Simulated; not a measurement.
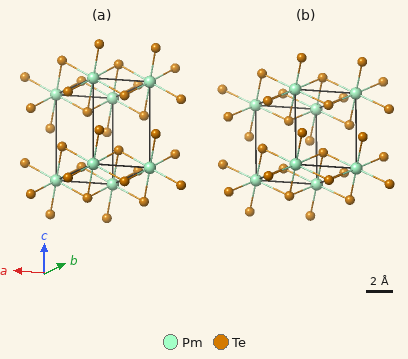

The structure of solid PmTe₂ (built on the CdI2 type) before (left) and after (right) a relaxation, at one scale.

Style: ball-and-stick. Shown: the cell of the calculation, from a free direction.

Case: volume 40.787 Å^3/atom.

The calculation used DFT PBE+U, scalar-relativistic, plane waves, PAW. Set-up: plane-wave cutoff 600 eV; k-point mesh 8 × 8 × 4; occupations gaussian; smearing width 0.05 eV; U Pm 6.0 eV; collinear spin; cell relaxed at fixed volume; force threshold 0.01 eV/Å; at most 40 steps.

Q: What changed between the two?

A: The run was cut off at its time limit before the relaxation converged, so the last structure is only a point on the way. The largest moves relative to the cell, 0.15 Å, are those of Te atoms. Pm stays in place. The drawn cell changes at constant volume: a 4.441 → 4.757 Å (+7.1 %), b 4.441 → 4.704 Å (+5.9 %), c 7.164 → 6.353 Å (−11.3 %), α 90.0° → 93.4°, γ 120.0° → 120.4°. Near-neighbour distances that change, for instance: Pm–Te 3.136 → 3.180 Å, Pm–Te 3.136 → 3.154 Å. Bond angles that change, for instance: Te–Pm–Te 90.2° → 97.9°, Pm–Te–Pm 90.2° → 97.9°, Te–Pm–Te 89.8° → 82.1°. The space group (tolerance 0.01 Å) goes from P-3m1 (No. 164) to C2/m (No. 12). After 4 geometry steps the energy has fallen by 10.0 meV per atom. Largest force component: 0.049 eV/Å at the start, 0.052 eV/Å at the end. The pressure goes from −0.31 to −1.07 GPa. The run took 8.4 min on 2 threads of Arm Neoverse V2 (shared host), peak memory 2 GiB.

Limits of the set-up: layers or molecules are held without a dispersion correction, so their spacing is unreliable.
